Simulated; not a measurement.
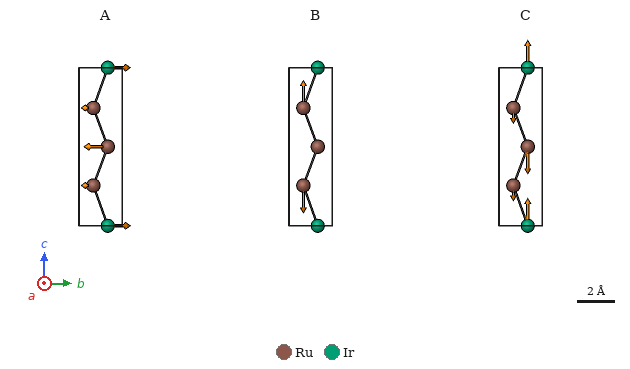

Modes of crystalline IrRu₃ (a generated structure), space group P-6m2 (No. 187), at the zone centre (one member of each degenerate set). Displacements are drawn as orange arrows; their common scale and sign are arbitrary. Style: ball-and-stick. Shown: the cell of the calculation, along the a axis.

The calculation used an electronic-structure code, DFT PBE, scalar-relativistic, plane waves, PAW.

The frequencies depend somewhat on the k-mesh and the smearing.

### Which are infrared-active and which Raman-active?

A is E′, infrared- and Raman-active by symmetry (112 cm⁻¹). B is A₁′, Raman-active by symmetry (208 cm⁻¹). C is A₂″, infrared-active by symmetry (171 cm⁻¹). In a metal the free carriers screen the infrared response.

The PBE phonon run behind this took 15 min on one thread of Intel Xeon 6975P-C (Granite Rapids), with a peak memory of 1.6 GiB. The host was shared with other jobs. The program was a development build.
